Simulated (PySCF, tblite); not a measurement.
**C6H10BrClSi: geometry, infrared bands and NMR shifts**

What infrared bands and NMR shifts should C6H10BrClSi (`[SiH3]C[C@@H]1CC=C1[C@H](Cl)Br`) show?

Programs: tblite 0.8.0 and PySCF 2.14.0, with density-fitted response routines of our own. Each step states its level of theory. These are calculated values for one molecule in the gas phase, unless marked as measured. Atoms are numbered from 0 throughout.

**1. The starting structure**

19 atoms, charge 0, multiplicity 1; geometry from: force field or distance geometry start.

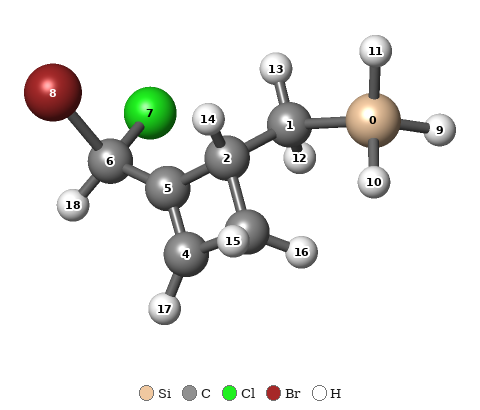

As it starts; silicon light orange, carbon grey, chlorine green, bromine red, hydrogen white, atoms numbered.

**2. Optimising the geometry with GFN2-xTB**

Job settings and geometry (Å):

```
{"job": {"kind": "relax", "xc": "GFN2-xTB", "basis": "xTB"}, "charge": 0, "multiplicity": 1}
Si     2.686400     0.236400     0.075300
C      0.963000     0.468100    -0.643100
C     -0.074800     0.242200     0.454700
C      0.050400    -1.123900     0.975600
C     -1.301300    -1.302700     0.423500
C     -1.434600    -0.082100    -0.062900
C     -2.528300     0.598300    -0.804200
Cl    -1.947400     1.147800    -2.371400
Br    -2.991900     2.170100     0.220000
H      3.605500    -0.316500    -0.939000
H      2.659000    -0.779600     1.151500
H      3.192300     1.509000     0.568500
H      0.788000    -0.237200    -1.457500
H      0.902400     1.502700    -1.003200
H     -0.046000     1.084800     1.189200
H      0.035500    -1.130100     2.118700
H      0.843900    -1.765600     0.548800
H     -1.970900    -2.182700     0.405100
H     -3.440800    -0.029700    -0.857100
```

On the command line:

```bash
$ OMP_NUM_THREADS=1 python probes_run.py task.json out
```

One launch serves the whole session: the jobs run in the order shown.

Standard output:

```text
step      E/eV     max force
  0    -768.37142    4.039
  1    -768.66517    1.755
  2    -768.73818    1.029
  3    -768.79989    0.721
  4    -768.83921    0.320
  5    -768.85460    0.298
  6    -768.86847    0.249
  7    -768.87560    0.201
  8    -768.88181    0.198
  9    -768.88815    0.186
 10    -768.89534    0.221
 11    -768.90207    0.205
 12    -768.90769    0.201
 13    -768.91243    0.156
 14    -768.91751    0.194
 15    -768.92351    0.273
 16    -768.92946    0.244
 17    -768.93418    0.189
 18    -768.93734    0.149
 19    -768.93957    0.115
 20    -768.94150    0.114
 21    -768.94303    0.081
 22    -768.94422    0.088
 23    -768.94541    0.086
 24    -768.94670    0.103
 25    -768.94795    0.090
 26    -768.94906    0.103
 27    -768.95009    0.088
 28    -768.95124    0.081
 29    -768.95260    0.105
 30    -768.95398    0.091
 31    -768.95519    0.088
 32    -768.95630    0.070
 33    -768.95746    0.091
 34    -768.95874    0.111
 35    -768.96001    0.109
 36    -768.96116    0.091
 37    -768.96222    0.086
 38    -768.96327    0.073
 39    -768.96425    0.077
 40    -768.96505    0.069
 41    -768.96567    0.055
 42    -768.96621    0.046
 43    -768.96670    0.048
 44    -768.96714    0.057
 45    -768.96752    0.052
 46    -768.96789    0.047
 47    -768.96831    0.050
 48    -768.96875    0.050
 49    -768.96919    0.048
 50    -768.96962    0.052
 51    -768.97007    0.047
 52    -768.97062    0.057
 53    -768.97130    0.056
 54    -768.97207    0.070
 55    -768.97284    0.083
 56    -768.97362    0.086
 57    -768.97450    0.066
 58    -768.97552    0.075
 59    -768.97657    0.084
 60    -768.97753    0.070
 61    -768.97832    0.063
 62    -768.97901    0.064
 63    -768.97967    0.057
 64    -768.98027    0.058
 65    -768.98075    0.049
 66    -768.98113    0.056
 67    -768.98143    0.076
 68    -768.98176    0.050
 69    -768.98207    0.040
 70    -768.98237    0.035
 71    -768.98260    0.045
 72    -768.98288    0.040
 73    -768.98311    0.031
 74    -768.98328    0.026
 75    -768.98340    0.021
 76    -768.98348    0.019
 77    -768.98355    0.019
 78    -768.98364    0.023
 79    -768.98375    0.026
 80    -768.98393    0.038
 81    -768.98418    0.039
 82    -768.98443    0.037
 83    -768.98465    0.033
 84    -768.98487    0.041
 85    -768.98519    0.055
 86    -768.98565    0.068
 87    -768.98622    0.059
 88    -768.98673    0.047
 89    -768.98714    0.044
 90    -768.98745    0.060
 91    -768.98773    0.053
 92    -768.98813    0.043
 93    -768.98882    0.039
 94    -768.98921    0.046
 95    -768.98977    0.051
 96    -768.99018    0.044
 97    -768.99057    0.033
 98    -768.99086    0.033
 99    -768.99111    0.029
100    -768.99130    0.030
101    -768.99147    0.027
102    -768.99163    0.027
103    -768.99178    0.027
104    -768.99189    0.025
105    -768.99197    0.015
106    -768.99202    0.012
107    -768.99205    0.015
108    -768.99212    0.018
109    -768.99223    0.026
110    -768.99237    0.031
111    -768.99252    0.026
112    -768.99262    0.021
113    -768.99269    0.020
114    -768.99278    0.028
115    -768.99289    0.025
116    -768.99301    0.028
117    -768.99311    0.020
118    -768.99319    0.021
119    -768.99327    0.020
120    -768.99334    0.020
121    -768.99338    0.017
122    -768.99340    0.010
```

The steps of the relaxation: (not every step is listed)

```tsv
step	energy from step 0 (eV)	largest force (eV/Å)
0	0.0000	4.0391
1	-0.2938	1.7552
2	-0.3668	1.0289
3	-0.4285	0.7215
4	-0.4678	0.3202
5	-0.4832	0.2975
6	-0.4971	0.2489
7	-0.5042	0.2006
8	-0.5104	0.1981
18	-0.5659	0.1490
28	-0.5798	0.0808
38	-0.5919	0.0729
48	-0.5973	0.0505
58	-0.6041	0.0752
68	-0.6103	0.0498
78	-0.6122	0.0231
88	-0.6153	0.0469
98	-0.6194	0.0333
108	-0.6207	0.0175
117	-0.6217	0.0200
118	-0.6218	0.0209
119	-0.6219	0.0200
120	-0.6219	0.0200
121	-0.6220	0.0168
122	-0.6220	0.0098
```

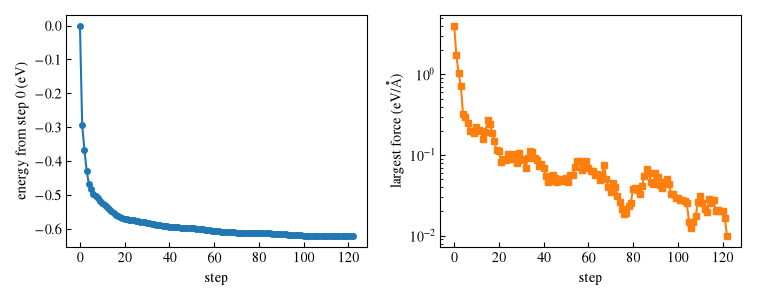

Energy and force, step by step.

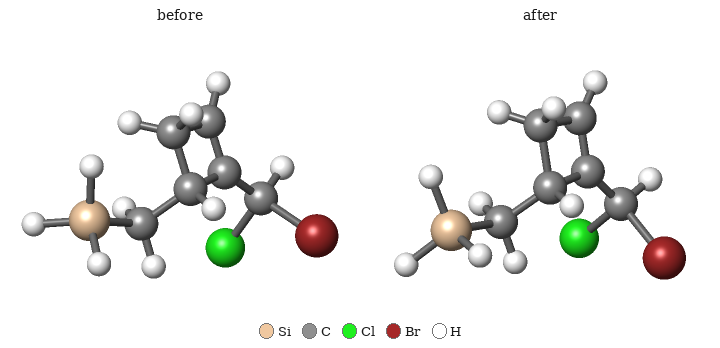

The geometry before (left) and after (right).

Close pairs (by a distance rule), those that changed most:

```tsv
bond	before (Å)	after (Å)	change (Å)
C2–C3	1.467	1.556	+0.088
C3–H15	1.143	1.088	-0.055
C6–Cl7	1.759	1.797	+0.037
C6–Br8	1.932	1.969	+0.036
C3–C4	1.471	1.502	+0.031
C4–H17	1.106	1.075	-0.031
C2–H14	1.118	1.093	-0.026
C2–C5	1.491	1.515	+0.024
```

The next job starts from the end point, and lists it.

**3. Infrared spectrum with GFN2-xTB**

Job settings and geometry (Å):

```
{"job": {"kind": "ir", "xc": "GFN2-xTB", "basis": "xTB"}, "charge": 0, "multiplicity": 1}
Si     2.775227     0.419169     0.045295
C      1.000443     0.356269    -0.641265
C     -0.041256     0.135217     0.441287
C     -0.109943    -1.285422     1.071917
C     -1.511822    -1.348278     0.535903
C     -1.459405    -0.134581    -0.017748
C     -2.412460     0.671981    -0.793266
Cl    -1.928720     0.766884    -2.520928
Br    -2.535426     2.491930    -0.052919
H      3.700152     0.664408    -1.060438
H      3.095549    -0.857708     0.687732
H      2.859150     1.497969     1.030342
H      0.907763    -0.432000    -1.391248
H      0.777437     1.296363    -1.150089
H      0.015592     0.931034     1.187754
H     -0.026596    -1.318125     2.156484
H      0.578781    -2.003947     0.633046
H     -2.269168    -2.108618     0.596846
H     -3.425101     0.266706    -0.766166
```

Standard output:

```text
mode    cm-1     km/mol
  1      19.7      0.49
  2      58.8      0.33
  3      75.5      0.41
  4      97.9      0.59
  5     118.2      0.86
  6     152.7      0.56
  7     188.1      1.98
  8     191.9      1.16
  9     285.9      0.66
 10     320.5      8.95
 11     382.7      0.55
 12     512.5     35.78
 13     517.6     25.24
 14     545.9     24.06
 15     609.3      3.81
 16     665.0     13.38
 17     717.8     15.99
 18     758.1      3.71
 19     770.5     45.00
 20     779.0    180.67
 21     786.2    143.50
 22     795.5    321.27
 23     806.1    186.45
 24     870.0     10.00
 25     951.4     10.54
 26     970.0      4.76
 27    1002.6      8.75
 28    1043.4      3.92
 29    1113.6      7.33
 30    1141.1     31.58
 31    1146.2     63.82
 32    1175.8      3.01
 33    1178.1     10.81
 34    1195.5      9.51
 35    1223.2      1.92
 36    1251.3     12.14
 37    1268.6      2.66
 38    1325.8      8.19
 39    1445.8      3.83
 40    1478.8      1.49
 41    1677.7     12.54
 42    2255.6    291.43
 43    2271.1    226.95
 44    2278.6    291.98
 45    2948.0     15.77
 46    2949.5      3.80
 47    2967.9     45.40
 48    2981.1     20.90
 49    3000.3     26.43
 50    3012.2     31.08
 51    3120.1     34.74
```

The strongest bands and the atoms that carry them (share of the mass-weighted mode):

```tsv
cm⁻¹	km/mol	atoms
779	180.7	H9 33 %, H11 28 %, H17 18 %
786	143.5	H10 50 %, H11 37 %
796	321.3	H9 25 %, H11 14 %, H10 14 %, Si0 12 %
806	186.4	C1 21 %, H17 20 %, H12 14 %, Si0 12 %
1146	63.8	H18 83 %
2256	291.4	H10 95 %
2271	226.9	H11 96 %
2279	292.0	H9 97 %
```

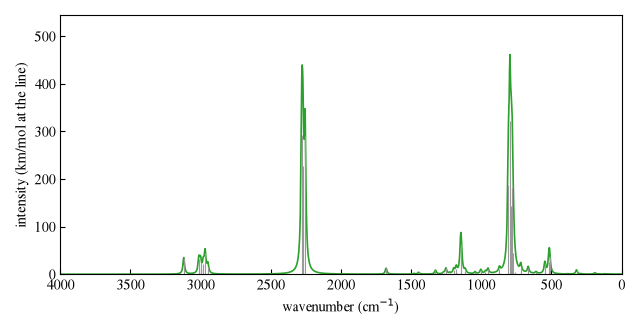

The infrared spectrum from these modes, unscaled. Lines are broadened to a width of 14 cm⁻¹ (Lorentzian).

**4. Nuclear shieldings: PBE0/pcSseg-1**

Settings changed since step 3:

```diff
@@ -1,2 +1,2 @@
-{"job": {"kind": "ir", "xc": "GFN2-xTB", "basis": "xTB"}, "charge": 0, "multiplicity": 1}
+{"job": {"kind": "nmr", "xc": "PBE0", "basis": "pcSseg-1"}, "charge": 0, "multiplicity": 1}
 Si     2.775227     0.419169     0.045295
```

With the program's defaults for keys left out, this is: GIAO PBE0/pcSseg-1 NMR shielding, non-relativistic, gas phase.

Standard output:

```text
coarse grid: 75864 points
cycle   1  E = -3557.1896304133  dE = -1.211e-01  |g| = 8.128e-01  |ddm| = 4.184e+00
cycle   2  E = -3557.1418914744  dE =  4.774e-02  |g| = 7.348e-01  |ddm| = 1.125e+00
cycle   3  E = -3557.2374367957  dE = -9.555e-02  |g| = 2.700e-01  |ddm| = 8.960e-01
cycle   4  E = -3557.2537535109  dE = -1.632e-02  |g| = 8.841e-02  |ddm| = 3.165e-01
cycle   5  E = -3557.2553918158  dE = -1.638e-03  |g| = 2.259e-02  |ddm| = 1.035e-01
cycle   6  E = -3557.2555069366  dE = -1.151e-04  |g| = 5.502e-03  |ddm| = 2.608e-02
cycle   7  E = -3557.2555134031  dE = -6.466e-06  |g| = 1.589e-03  |ddm| = 8.078e-03
final grid: 157720 points
cycle   8  E = -3557.2556324113  dE =  5.874e-07  |g| = 2.290e-03  |ddm| = 6.375e-03
cycle   9  E = -3557.2556307716  dE =  1.640e-06  |g| = 3.431e-03  |ddm| = 6.837e-03
cycle  10  E = -3557.2556338226  dE = -3.051e-06  |g| = 2.186e-04  |ddm| = 3.960e-03
cycle  11  E = -3557.2556338341  dE = -1.154e-08  |g| = 4.061e-05  |ddm| = 2.786e-04
cycle  12  E = -3557.2556338344  dE = -3.101e-10  |g| = 1.301e-05  |ddm| = 5.023e-05
converged SCF energy = -3557.2556338344

GIAO shielding tensors (ppm)
atom      isotropic    diamagn.    paramagn.     s11        s22        s33       span
  0 Si     424.694     878.674    -453.980    397.603    409.500    466.978     69.375
  1 C      169.945     249.252     -79.307    157.071    168.968    183.796     26.724
  2 C      143.575     246.017    -102.442    130.407    142.608    157.711     27.304
  3 C      151.087     251.084     -99.997    131.075    154.503    167.684     36.609
  4 C       48.984     251.279    -202.295    -40.059     37.767    149.244    189.304
  5 C       26.521     259.850    -233.329    -80.839     26.558    133.845    214.684
  6 C      106.308     240.699    -134.391     69.715    121.248    127.960     58.245
  7 Cl     623.889    1145.804    -521.915    291.890    594.896    984.882    692.992
  8 Br    1844.757    3122.341   -1277.584   1005.539   1621.242   2907.490   1901.951
  9 H       27.792      27.598       0.194     24.199     25.391     33.786      9.587
 10 H       27.886      28.316      -0.431     23.819     27.061     32.777      8.957
 11 H       27.916      28.167      -0.251     24.398     26.423     32.928      8.530
 12 H       30.897      30.554       0.343     26.862     30.694     35.133      8.270
 13 H       29.852      29.627       0.225     23.968     30.675     34.912     10.944
 14 H       28.446      31.085      -2.638     25.546     28.442     31.351      5.806
 15 H       29.107      30.014      -0.907     26.014     26.440     34.868      8.854
 16 H       29.710      30.974      -1.264     26.057     28.919     34.153      8.096
 17 H       25.517      32.708      -7.191     23.894     24.418     28.240      4.346
 18 H       25.154      28.577      -3.422     20.412     24.840     30.211      9.799
```

It took 63 s on 1 thread of Arm Neoverse V2, shared host; peak memory 1.1 GiB.

The references, computed at this level on geometries of the same kind, shield at (ppm): ¹H TMS 31.72, ¹³C TMS 186.9, ²⁹Si TMS 349.2, ³⁵Cl HCl 950, ⁷⁹Br HBr 2622. Their shielding less the atom's gives the shift. The references are single molecules in the gas phase. Atoms listed in one row are averaged.

```tsv
atoms	environment	σ (ppm)	δ (ppm)	δ scaled to CDCl3
C5	fully substituted alkene carbon	26.5	160.4	154.6
C4	alkene CH	49.0	137.9	132.7
C6	allylic sp3 CH bonded to Br and Cl	106.3	80.6	61.9
C2	allylic sp3 CH	143.6	43.3	40.4
C3	allylic sp3 CH2	151.1	35.8	33.1
C1	sp3 CH2 bonded to Si	169.9	17.0	14.7
H18	hydrogen on an allylic sp3 CH bonded to Br and Cl	25.15	6.56	6.29
H17	hydrogen on an alkene CH	25.52	6.20	5.95
H9, H10, H11	hydrogen on a silicon bonded to C	27.86	3.85	–
H14	hydrogen on an allylic sp3 CH	28.45	3.27	3.19
H15	hydrogen on an allylic sp3 CH2	29.11	2.61	2.57
H16	hydrogen on an allylic sp3 CH2	29.71	2.01	2.00
H13	hydrogen on an sp3 CH2 bonded to Si	29.85	1.87	1.86
H12	hydrogen on an sp3 CH2 bonded to Si	30.90	0.82	0.88
Si0	silicon bonded to C, 3 H	424.7	-75.5	–
Cl7	chlorine bonded to C	624	326	–
Br8	bromine bonded to C	1845	777	–
```

The scaled column applies a straight-line fit of computed shieldings to shifts measured in CDCl3, with any fitted terms for Cl, Br or S neighbours (root-mean-square error 0.16 ppm for H, 1.9 ppm for C).

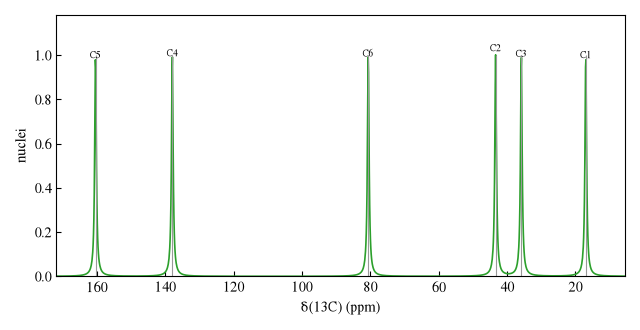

¹³C lines at the computed shifts, without couplings. Lines are broadened to a width of 0.57 ppm (Lorentzian).

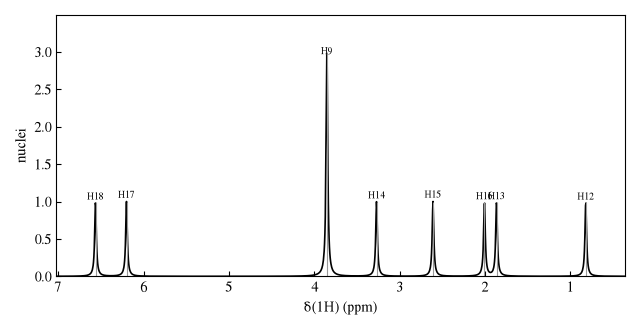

¹H lines at the computed shifts, without couplings. Lines are broadened to a width of 0.02 ppm (Lorentzian).

Charges from the same density, by scheme (e):

```tsv
atoms	Mulliken	IAO	Hirshfeld	ESP fit
Si0	0.51	0.60	0.32	0.36
C1	-0.44	-0.53	-0.16	-0.36
C2	-0.29	-0.10	-0.03	0.27
C3	-0.08	-0.27	-0.07	-0.40
C4	-0.12	-0.14	-0.03	-0.01
C5	0.06	-0.02	-0.02	0.04
C6	-0.21	-0.14	0.02	-0.67
Cl7	-0.05	-0.07	-0.04	0.01
Br8	-0.07	-0.04	-0.03	0.02
```

ESP fit charges:

Si0 0.36; C1 -0.36; C2 0.27; C3 -0.40; C4 -0.01; C5 0.04; C6 -0.67; Cl7 0.01; Br8 0.02; H9 -0.10; H10 -0.11; H11 -0.10; H12 0.11; H13 0.13; H14 0.02; H15 0.13; H16 0.15; H17 0.12; H18 0.38

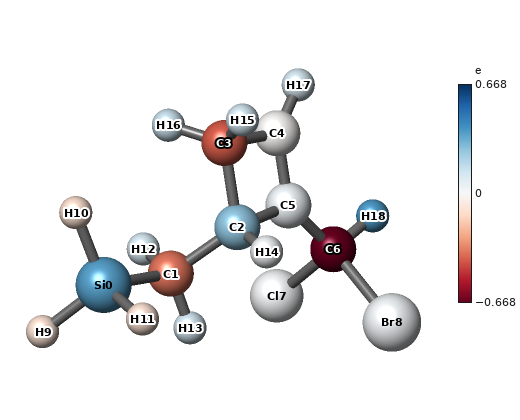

ESP fit charges, as colours on the atoms.

Mayer bond orders: Si0–C1 0.92, C1–C2 1.00, C2–C3 1.01, C3–C4 1.05, C4–C5 1.74, C5–C6 0.87, C6–Cl7 1.03, C6–Br8 1.03, C5–C2 0.99.

Ring of atoms C2, C3, C4, C5: NICS(0) -1.6, NICS(1) -2.6, NICS(1)zz 0.8 ppm (means of both faces).

Orbitals, density, ELF and potential are computed afterwards from the orbital file.

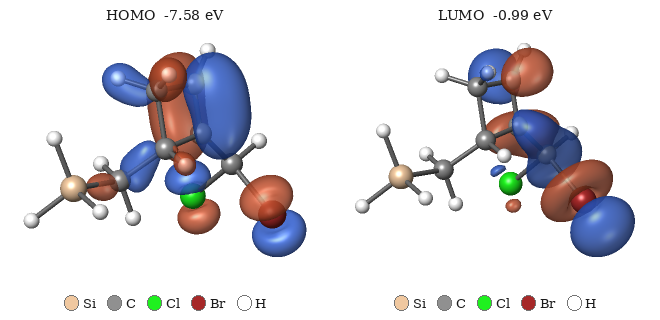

PBE0/pcSseg-1 orbitals near the gap, drawn at the value that encloses 70 % of each; the two colours are the two signs.

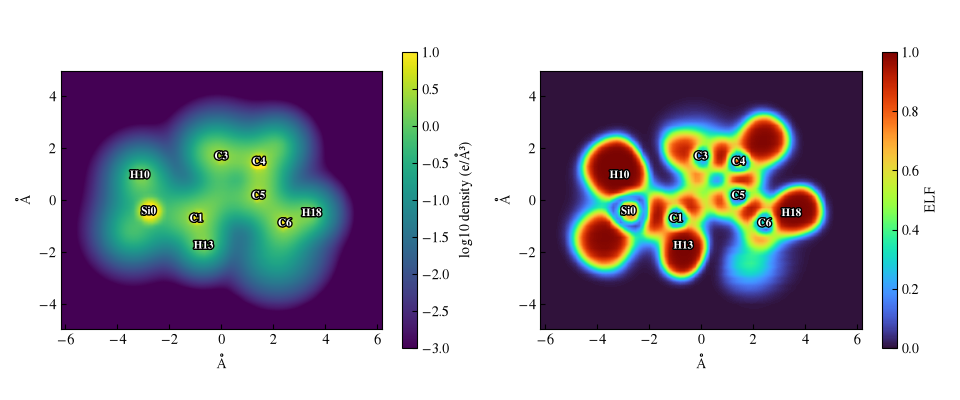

Density (left) and ELF (right) in a plane through or near 9 of the atoms.

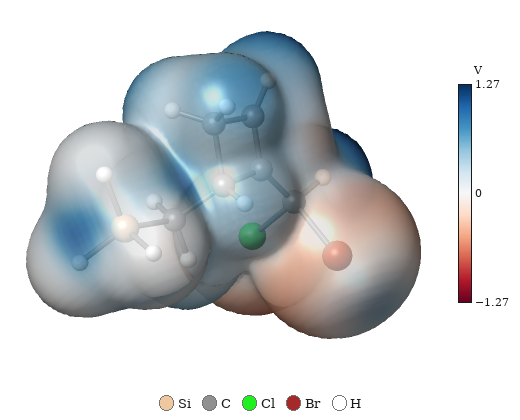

Electrostatic potential on the surface of density 0.002 e/bohr³; red is low, blue high. It runs from -0.63 V near Cl7 to 1.27 V near H18.

**5. Results**

```
                                                              quantity                                               value
                             strongest single infrared mode (GFN2-xTB)                                796 cm⁻¹, 321 km/mol
                                          zero-point energy (GFN2-xTB)                                       84.9 kcal/mol
                                ¹³C shifts against TMS (PBE0/pcSseg-1)            160.4, 137.9, 80.6, 43.3, 35.8, 17.0 ppm
¹H shifts against TMS (PBE0/pcSseg-1, means over atoms taken as alike)  6.56, 6.20, 3.85, 3.27, 2.61, 2.01, 1.87, 0.82 ppm
                               ²⁹Si shifts against TMS (PBE0/pcSseg-1)                                           -75.5 ppm
                               ³⁵Cl shifts against HCl (PBE0/pcSseg-1)                                             326 ppm
                               ⁷⁹Br shifts against HBr (PBE0/pcSseg-1)                                             777 ppm
                                 surface potential, least and greatest                                  -0.63 V and 1.27 V
```

In words: Over 122 steps the energy fell by 0.622 eV; of the close pairs, C2–C3 changed most, 1.467 to 1.556 Å. No mode is imaginary among the 51: a minimum at this level. The strongest single mode, at 796 cm⁻¹, has its largest shares on H9, H11, H10 and Si0 (the list is cut at 4 atoms). Unscaled tight-binding wavenumbers are off by several per cent, some by more. Its intensities can rank the bands wrongly. C6 stands next to heavy halogen, whose spin-orbit shielding this run leaves out, so the computed shift lies too far downfield, most of all for carbon beside Br or I. The most deshielded hydrogen is H18 (hydrogen on an allylic sp3 CH bonded to Br and Cl), at 6.56 ppm: its carbon carries Br and Cl, which withdraws density. At PBE0/pcSseg-1: The widest tensor belongs to Br8: span 1902 ppm, with a paramagnetic part of -1278 ppm. By nearest atom (PBE0/pcSseg-1), the HOMO sits on C4, C5 about 29 % each; Br8 11 % and the LUMO on Br8 33 %; C6 21 %. Spin-orbit coupling is left out, which matters for shieldings and couplings at and beside the heavy atoms.
